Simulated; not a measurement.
# VCuPt in the AlB2 type: phonon-mediated transition temperature, part 2 of 2

Wanted: λ, ω_log and Tc of VCuPt in the AlB2 type. The cell shown first is a relaxed one, from steps not shown here.

DFT LDA, scalar-relativistic, plane waves, PAW; PAW set soft_1.

So far, coupling constant λ: step 2 (electron–phonon run: q 3×3×3, k 6×6×9, scattering 12×12×12) 0.869. Also log mean phonon energy ħω_log (meV): step 2 13.7.

The structure was built from a prototype and need not be the compound's stable phase.

**3. Resistivity: scattering mesh 18×18×20**

The next rung changes the scattering mesh, which samples the Fermi surface.

input.yaml reads:

```yaml
crystal:
  lattice:
    - [4.1742944879, 0.0, 0.0]
    - [-2.0871472439, 3.6150450694, 0.0]
    - [0.0, 0.0, 2.5754309173]
  atoms:
    - { symbol: V, position: [0.0, 0.0, 0.0] }
    - { symbol: Cu, position: [0.3333333333, 0.6666666667, 0.5] }
    - { symbol: Pt, position: [0.6666666667, 0.3333333333, 0.5] }
kpoints:
  mp_grid: { grid: [6, 6, 9] }
hamiltonian:
  xc: lda
  pseudopotentials: { kind: paw, paw: { folder: soft_1 }, xc_functional: pbe }
scf:
  occupations: { method: methfessel_paxton, width: 0.2 }
output:
  eigenvalues: true
phonons:
  method: dfpt
  qmesh: [3, 3, 3]
  temperatures: { t_max: 1000, t_step: 50 }
  qpath:
    path:
      - [[0.0, 0.0, 0.0], [0.5, 0.0, 0.0], [0.33333333, 0.33333333, 0.0], [0.0, 0.0, 0.0], [0.0, 0.0, 0.5], [0.5, 0.0, 0.5], [0.33333333, 0.33333333, 0.5], [0.0, 0.0, 0.5]]
      - [[0.5, 0.0, 0.5], [0.5, 0.0, 0.0]]
      - [[0.33333333, 0.33333333, 0.5], [0.33333333, 0.33333333, 0.0]]
    npoints: 10
  electrical_resistivity:
    mesh: [18, 18, 20]
    temperatures: [20.0, 50.0, 77.0, 100.0, 150.0, 200.0, 300.0, 400.0, 600.0, 800.0]
  superconductivity: { mesh: [18, 18, 20] }
```

On the command line:

```sh
$ dft run input.yaml --threads 4 --pin off --max-ram 12288MiB --backend cpu --events-out ev --progress --plain --runs-dir out
```

Numbers of over 12 decimals in the logs are rounded to 6 here.

The program printed:

```text
[...]
Crystal: 3 atoms, lattice volume = 38.864 Å³
Basis set: ecut = 420 eV, 747 PW (Γ), exchange–correlation on 60×60×36 points (8 copies of the dense FFT grid, shifted against one another)
Bands: 30, of which v1, the nominal top of the filled ones, is band 25 counted from 1 (24 counted from 0)
Symmetry: 12 space group operations
k-points: 35 of 324 (time reversal used)
[...]
SCF iter   1: F=—  HF=-21675.638631 eV  |F-HF|=—  |Δ(HF+E_count)|=         —  Δρ=5.87e-1  dr2=2.03e2  ethr=3.10e-3  ⟨swp⟩=4.0  Hψ=3295  notcnv=0
[...]
SCF iter  13: F=-21663.117831 eV  HF=-21663.117831 eV  |F-HF|=1.09e-11  |Δ(HF+E_count)|=    0.00e0  S|Δr|=    0.00e0  Δρ=7.78e-8  dr2=1.23e-12  ethr=1.00e-12  ⟨swp⟩=5.7  Hψ=4312  notcnv=0
[...]
SCF 1 converged in 13 iterations: F = -21663.117831 eV  dr2 = 1.23e-12
[...]
SCF iter   6: F=-21663.117831 eV  HF=-21663.117831 eV  |F-HF|=0.00e0  |Δ(HF+E_count)|=  3.64e-12  S|Δr|=    0.00e0  Δρ=1.36e-7  dr2=5.02e-12  ethr=1.00e-12  ⟨swp⟩=2.0  Hψ=2036  notcnv=0
SCF 2 converged in 6 iterations: F = -21663.117831 eV  dr2 = 5.02e-12
[...]
NSCF: frozen V_eff on 35 k-points
[...]
SCF iter   1: F=—  HF=-21675.638631 eV  |F-HF|=—  |Δ(HF+E_count)|=         —  Δρ=5.87e-1  dr2=2.03e2  ethr=3.10e-3  ⟨swp⟩=4.0  Hψ=3295  notcnv=0
[...]
SCF iter  13: F=-21663.117831 eV  HF=-21663.117831 eV  |F-HF|=1.09e-11  |Δ(HF+E_count)|=    0.00e0  S|Δr|=    0.00e0  Δρ=7.84e-8  dr2=1.24e-12  ethr=1.00e-12  ⟨swp⟩=2.1  Hψ=2070  notcnv=0
SCF 3 converged in 13 iterations: F = -21663.117831 eV  dr2 = 1.24e-12
[...]
SCF converged after 13 iterations
[...]
Free energy (F): -21663.117831 eV
[...]
Internal energy: -21663.119144 eV  (E = F + TS)
E sigma→0 (E₀):  -21663.118159 eV
Entropy (-TS):   0.001313 eV (0.438 meV/atom)
Fermi energy:    19.757925 eV
[...]
--- Band table (eV; the first three rows and the last of 35) ---
  k-point 0: bands = [... 21 lower, 18.3677, 18.3677, 18.4855, 18.6638, 18.6638, 21.7463, 21.7463, 26.0938, ... 1 higher]
  k-point 1: bands = [... 21 lower, 17.8532, 17.8532, 18.8224, 19.3577, 19.3577, 21.5695, 21.5695, 26.1581, ... 1 higher]
  k-point 2: bands = [... 21 lower, 17.3974, 17.3974, 19.7424, 20.1241, 20.1241, 21.2606, 21.2606, 26.1670, ... 1 higher]
  k-point 34: bands = [... 21 lower, 18.5229, 18.7204, 19.3976, 19.6206, 20.8835, 21.3834, 22.1382, 23.1305, ... 1 higher]
[...]
ASR residual: 7.807e-5 → 0.000e0 eV/Å²; symmetrization residual: 4.362e-7 eV/Å²
  ASR residual per site (eV/Å²): 9.63e-6 7.81e-5 1.16e-5
  Γ frequencies (cm⁻¹): 0.00 0.00 0.00 42.32 157.63 200.84 200.84 276.30 276.30
--- Phonons (arbitrary-q DFPT): 6 irreducible q on the 3×3×3 mesh ---
[...]
interpolated dispersion: 93 rows × 9 modes
[...]
--- Electrical resistivity: potentials and phonons of a 3×3×3 supercell ---
[...]
at the Fermi level of each mesh (of a tensor a third of its trace):
[...]
18×18×20                     1.2327              5.3070    0.9088    1.0149          13.616
         9×9×10                     1.1914              5.3642    0.8739    0.9848          14.052
  resistivity on the deck's mesh, µΩ·cm:
[...]
20.00     1.6581e-1              no     2.0570e-1     2.0570e-1     8.6037e-2       2.5747e-1         1.7882e-1
     50.00      2.5319e0              no      2.8685e0      2.8685e0      1.8587e0        3.0920e0          2.5807e0
     77.00      6.4264e0              no      6.9913e0      6.9913e0      5.2965e0        7.2565e0          6.3302e0
    100.00      1.0112e1              no      1.0896e1      1.0896e1      8.5436e0        1.1064e1          9.8702e0
    150.00      1.7968e1              no      1.9300e1      1.9300e1      1.5306e1        1.9223e1          1.7476e1
    200.00      2.5431e1              no      2.7317e1      2.7317e1      2.1658e1        2.7087e1          2.4729e1
    300.00      3.9674e1              no      4.2637e1      4.2637e1      3.3747e1        4.2290e1          3.8591e1
    400.00      5.3486e1              no      5.7505e1      5.7505e1      4.5449e1        5.7187e1          5.2029e1
    600.00      8.0570e1              no      8.6678e1      8.6678e1      6.8354e1        8.6790e1          7.8324e1
    800.00      1.0719e2              no      1.1542e2      1.1542e2      9.0741e1        1.1645e2          1.0409e2
[...]
not converged in the mesh (λ; λ_tr; the resistivity at 20 K by 19.27 %; the resistivity at 50 K by 12.65 %; the resistivity at 77 K by 9.68 %; the resistivity at 100 K by 9.41 %; the resistivity at 150 K by 8.93 %; the resistivity at 200 K by 8.52 %; the resistivity at 300 K by 7.82 %; the resistivity at 400 K by 7.25 %; the resistivity at 600 K by 6.42 %; the resistivity at 800 K by 5.85 %): between neighbouring m [...]
  vibrations of 27 cells: unjudged by the run; compare a larger repeat
[...]
--- Superconductivity: potentials and phonons of a 3×3×3 supercell ---
           mesh         λ    ħω_log (meV)  μ* declared at (meV)
       18×18×20    0.9088          13.616               16.646
         9×9×10    0.8739          14.052               17.016
  λ by the species' shares of the modes' patterns: V 0.4217, Cu 0.1974, Pt 0.2897
[...]
0.08     10.457        11.126        10.642        10.636        11.662        11.647         11.646
      0.10      9.413         9.958         9.347         9.345        10.393        10.379         10.380
      0.12      8.395         8.838         8.131         8.130         9.201         9.185          9.188
      0.13      7.898         8.297         7.553         7.552         8.633         8.616          8.621
      0.14      7.411         7.769         6.997         6.995         8.085         8.067          8.073
      0.16      6.464         6.753         5.948         5.943         7.051         7.028          7.037
      0.20      4.712         4.893         4.120         4.106         5.231         5.197          5.214
[...]
not converged in the mesh (λ): between neighbouring meshes, the two finest first, λ moves by 3.84 % and the anisotropic transition temperature over the full bandwidth at μ* = 0.13 by 3.61 %; converged means that the two finest part by at most 2.00 % and 5.00 %
  vibrations of 27 cells: unjudged by the run; compare a larger repeat
[...]
```

Run time: 19 min. Hardware: 4 threads of Arm Neoverse V1, shared host; peak memory 6 GiB.

Numbers from this step:

| Quantity | Value |
| --- | --- |
| resistivity at 300 K | 39.67 μΩ cm, mean of the axes |
| coupling constant λ | 0.9088 |
| density of states at the Fermi level | 1.233 states/eV a spin and cell |
| log mean phonon energy ħω_log | 13.62 meV |
| transport coupling constant λ_tr | 0.8471, 0.8471, 1.35 (xx, yy, zz) |
| Drude plasma energy | 4.724, 4.724, 6.314 eV (xx, yy, zz) |
| resistivity times mean free path | 9.491, 9.491, 5.201 × 10⁻¹⁶ Ω m² (xx, yy, zz) |
| second-moment phonon energy ħω₂ | 16.65 meV |

Transition temperatures:

```
  μ*  McMillan Tc (K)  Allen–Dynes Tc (K)  isotropic Fermi-surface Tc (K)  isotropic full bandwidth Tc (K)  anisotropic Fermi-surface Tc (K)  anisotropic full bandwidth Tc (K)  anisotropic narrow window Tc (K)
0.08             10.5                11.1                            10.6                             10.6                              11.7                               11.6                              11.6
 0.1             9.41                9.96                            9.35                             9.34                              10.4                               10.4                              10.4
0.12              8.4                8.84                            8.13                             8.13                               9.2                               9.18                              9.19
0.13              7.9                 8.3                            7.55                             7.55                              8.63                               8.62                              8.62
0.14             7.41                7.77                               7                             6.99                              8.09                               8.07                              8.07
0.16             6.46                6.75                            5.95                             5.94                              7.05                               7.03                              7.04
 0.2             4.71                4.89                            4.12                             4.11                              5.23                                5.2                              5.21
```

The Eliashberg function α²F has structure finer than the step of the table below, so its rows give means over 2.5 meV, whole bins alone (the curve runs from 0.14 to 35.8 meV). Peaks (meV: height): α²F 6.88: 0.750, 15.31: 1.11, 17.00: 0.476, 20.09: 0.664, 21.21: 0.612, 24.30: 0.959; α²F tr 6.88: 0.738, 15.31: 1.52, 20.09: 0.696, 24.30: 1.04.

The Eliashberg function α²F by phonon energy; means over each step:

```
phonon energy (meV)      α²F   α²F tr
                2.5  0.00260  0.00173
                5.0   0.0495   0.0378
                7.5    0.261    0.253
               10.0   0.0849   0.0902
               12.5    0.158    0.182
               15.0    0.489    0.650
               17.5    0.371    0.466
               20.0    0.509    0.578
               22.5    0.304    0.344
               25.0    0.399    0.410
               27.5   0.0364   0.0434
               30.0   0.0313   0.0443
               32.5   0.0468   0.0509
```

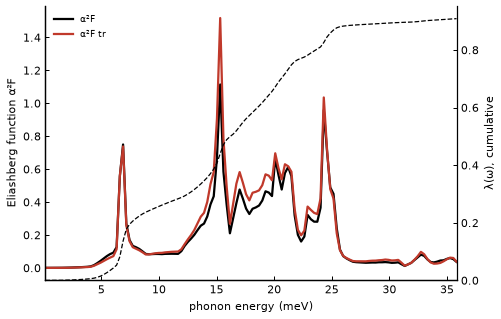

Eliashberg function α²F against phonon energy. The dashed line is the running λ.

The Eliashberg function α²F has structure finer than the step of the table below, so its rows give means over 2 meV, whole bins alone (the curve runs from 0.14 to 35.8 meV). Peaks (meV: height): α²F 6.9: 0.750, 15.3: 1.11, 20.1: 0.664, 24.3: 0.959; V 15.3: 0.741, 20.1: 0.532, 21.2: 0.477, 24.3: 0.831; Cu 6.9: 0.182, 15.3: 0.246, 20.9: 0.0921, 24.3: 0.069; Pt 6.9: 0.553, 17.0: 0.222.

The Eliashberg function α²F by phonon energy; means over each step:

```
phonon energy (meV)      α²F        V       Cu       Pt
                  2  0.00144   2.0e-4   3.1e-4   9.2e-4
                  4   0.0150  0.00140  0.00531  0.00832
                  6    0.222  0.00629   0.0668    0.149
                  8    0.164  0.00636   0.0566    0.101
                 10   0.0844   0.0136   0.0319   0.0389
                 12    0.122   0.0505   0.0303   0.0414
                 14    0.323    0.188   0.0723   0.0633
                 16    0.509    0.275    0.111    0.123
                 18    0.380    0.241   0.0413   0.0979
                 20    0.512    0.392   0.0613   0.0590
                 22    0.345    0.273   0.0435   0.0289
                 24    0.479    0.403   0.0441   0.0318
                 26    0.146    0.107  0.00939   0.0297
                 28   0.0328  0.00687  0.00179   0.0241
                 30   0.0326  0.00471  0.00166   0.0262
                 32   0.0425  0.00334   0.0339  0.00527
                 34   0.0450  0.00222   0.0358  0.00707
```

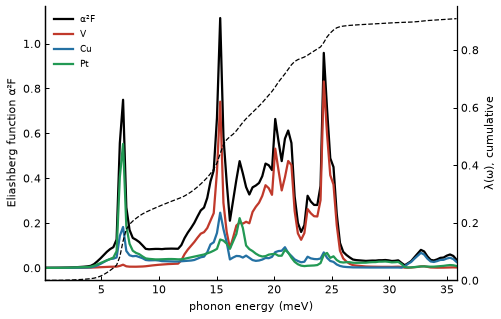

Eliashberg function α²F against phonon energy. The dashed line is the running λ.

Anisotropic full-bandwidth solution, weighted at the Fermi level. Gaps:

```
 mu*  T (K)  mean gap (meV)  5 % (meV)  95 % (meV)  mean Z
 0.1   2.59             1.6       1.19        2.16    1.87
 0.1   5.19            1.52       1.13        2.07    1.87
 0.1   7.78            1.21      0.892        1.69    1.88
 0.1   9.34           0.812       0.59        1.15    1.89
0.13   2.15            1.28      0.926        1.79    1.88
0.13   4.31            1.22      0.872        1.71    1.88
0.13   6.46           0.967      0.685        1.39    1.89
0.13   7.75           0.645      0.452       0.947     1.9
0.16   1.76            1.01      0.701        1.46    1.89
0.16   3.51           0.955      0.657        1.39    1.89
0.16   5.27           0.754      0.512        1.13    1.89
0.16   6.32             0.5      0.335       0.764     1.9
```

dTc/da2F against phonon energy:

```
phonon energy (meV)  dTc/da2F (K/meV)
                  5              3.70
                 10              3.21
                 15              2.60
                 20              2.15
                 25              1.80
                 30              1.54
                 35              1.33
```

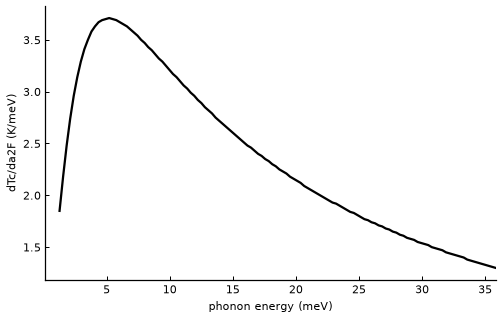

dTc/da2F, plotted against phonon energy.

Share of the Fermi-level states against lambda of a state:

```
lambda of a state  share of the Fermi-level states
            0.562                           0.0017
            0.593                                0
            0.624                           0.0074
            0.655                           0.0316
            0.686                           0.0423
            0.717                           0.0221
            0.748                           0.0751
            0.779                            0.152
            0.810                             0.03
            0.841                           0.0546
            0.872                           0.0701
            0.903                           0.0897
            0.934                           0.0869
            0.965                           0.0615
            0.996                           0.0439
            1.030                           0.0016
            1.060                             0.04
            1.090                           0.0641
            1.120                           0.0051
            1.150                           0.0199
            1.180                           0.0236
            1.210                           0.0438
            1.240                           0.0146
            1.280                            0.018
```

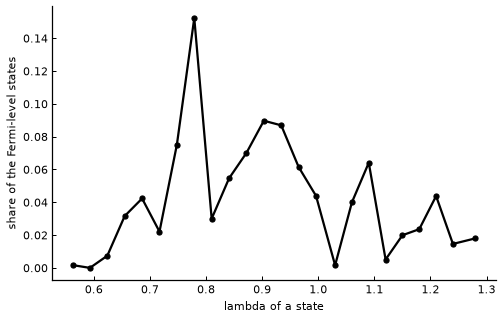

Share of the Fermi-level states against lambda of a state.

**4. What came out**

```
meshes                                 : q 3×3×3, k 6×6×9, scattering 18×18×20
coupling constant λ                    : 0.909
log mean phonon energy ħω_log          : 13.6 meV
Allen–Dynes Tc at μ* = 0.1             : 9.96 K
Allen–Dynes Tc at μ* = 0.13            : 8.3 K
anisotropic Eliashberg Tc at μ* = 0.1  : 10.4 K
anisotropic Eliashberg Tc at μ* = 0.13 : 8.62 K
```

What this shows: In the last run (LDA, q 3×3×3, k 6×6×9, scattering 18×18×20), with λ = 0.91 and ħω_log = 13.6 meV, Tc at μ* = 0.13 is 7.9 K by McMillan's formula, 8.3 K by Allen and Dynes's and 8.6 K by the anisotropic Eliashberg equations. Raising μ* from 0.10 to 0.16 lowers the Allen–Dynes value from 10.0 to 6.8 K. The mean gap at a quarter of Tc gives 2Δ/k_B Tc = 3.45, against 3.53 in weak-coupling theory. The gap spreads from 0.93 to 1.8 meV over nine tenths of the Fermi surface. By the run's own test λ is not converged in the fine mesh: it moves by 4 % between the two finest. The run's transport test calls it not converged in the mesh; ρ(300 K) moves by 8 % in the component that moves most. These meshes are coarse. Over the runs, λ takes the values 0.869 and 0.909, in the order shown. No spin–orbit coupling, which matters for Pt. The structure is a hand-built model. The compound is a prototype filled by a generator; whether it can be made, and whether it orders so, was not tested. μ* is a typed number, phonons are harmonic, and spin fluctuations are left out; at μ* = 0.13 McMillan's formula turns 1 % in λ into about 2.0 % in Tc.

[Logs are printed without paths, hosts, clocks, repeated set-up lines and the standing remarks that a program may print on its own settings, such as how far it seeks lower states.]

[Hosts, paths, dates, database ids (printed as entryN), source tags and the programs' standing remarks are cut or masked in the printed files.]
